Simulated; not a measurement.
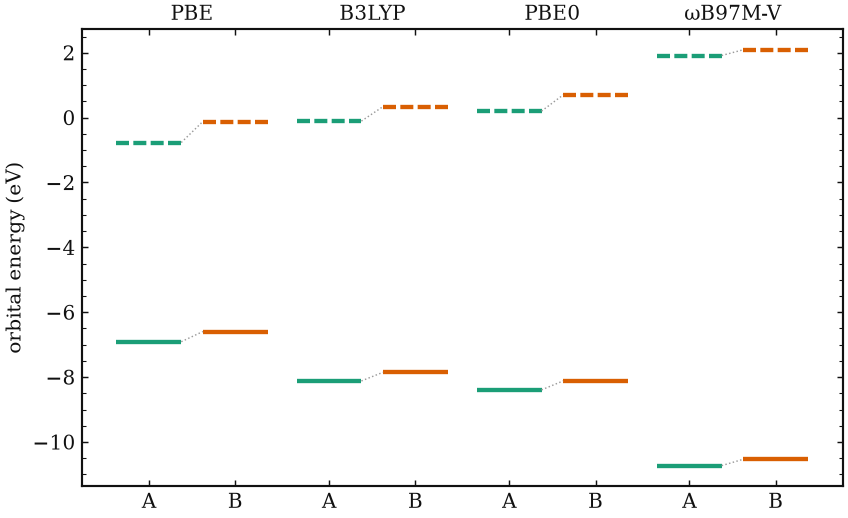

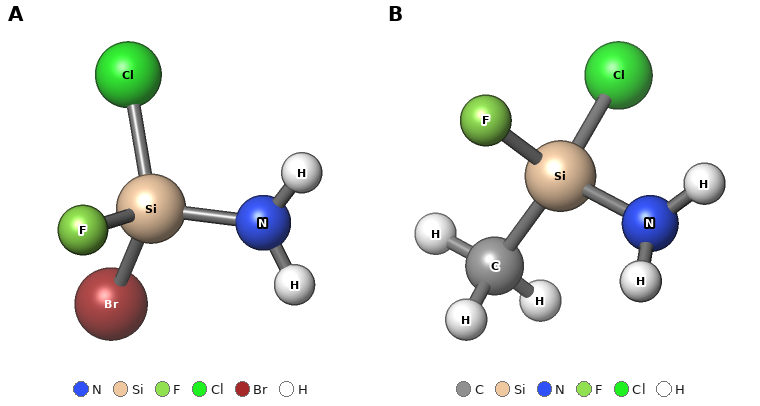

One change: A, SiNH₂BrClF (SMILES N[Si@@](F)(Cl)Br), becomes B, CH₅ClFNSi (SMILES C[Si@](N)(F)Cl). Br on Si is replaced by CH₃. HOMO (solid) and LUMO (dashed) computed in def2-TZVPP at PBE0-D4/def2-TZVP geometries, both minima by their frequencies, gas phase. Empty levels above zero depend strongly on the basis.

Question: What does the change do to HOMO and LUMO?

Answer: PBE: the HOMO rises by 0.31 eV, the LUMO rises by 0.65 eV, and the separation goes from 6.14 to 6.48 eV. B3LYP: the HOMO rises by 0.27 eV, the LUMO rises by 0.45 eV, and the separation goes from 8.01 to 8.19 eV. PBE0: the HOMO rises by 0.28 eV, the LUMO rises by 0.50 eV, and the separation goes from 8.59 to 8.82 eV. ωB97M-V: the HOMO rises by 0.20 eV, the LUMO rises by 0.18 eV, and the separation goes from 12.64 to 12.63 eV.

Question: Do the functionals agree on the effect?

Answer: They agree on the direction for both levels; the HOMO shift lies between 0.20 and 0.31 eV and the LUMO shift between 0.18 and 0.65 eV, while the separations themselves differ by up to 6.5 eV between functionals.
